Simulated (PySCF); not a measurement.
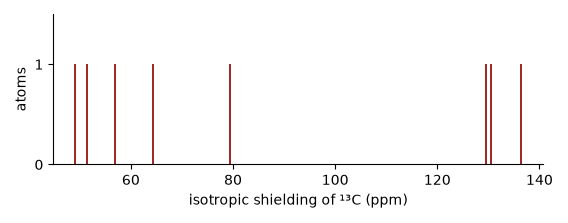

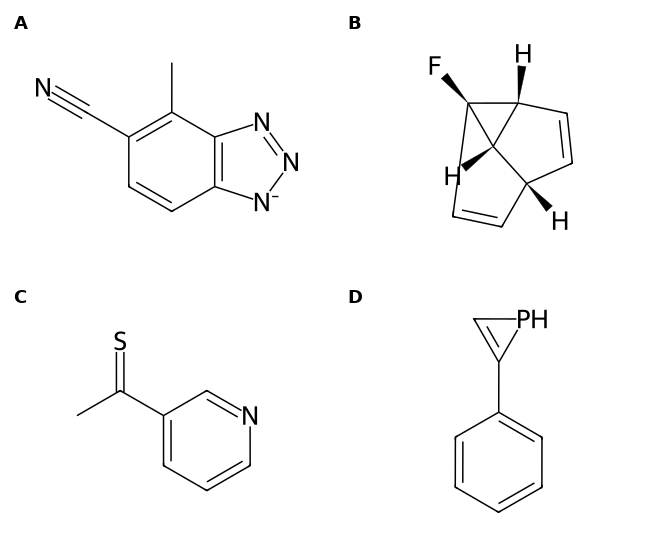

The sticks are computed shieldings of one of the molecules, for one fixed geometry (GFN2-xTB) with near-equal lines merged to their mean. Low shielding means a high chemical shift. Method: GIAO PBE0/pcSseg-1 NMR shielding, non-relativistic, gas phase (PySCF 2.14.0).

Which molecule gives this pattern?

Answer. B, `F[C@@]12C=C[C@H]3C=C[C@@H]1[C@H]32`. Its 8 C atoms give lines at 49.1, 51.4, 56.9, 64.2, 79.4, 129.5, 130.6, 136.4 ppm.

The geometry is semi-empirical. Around P such bond lengths and angles can be off by a tenth of an ångström or more and by several degrees, and values that hang on the shape move with them.

Time and hardware: 4 timed runs behind this (PBE0/pcSseg-1 NMR shielding; inputs of 16 to 17 atoms) needed 66 s to 2.1 min of wall time each, on one thread (processor not recorded).
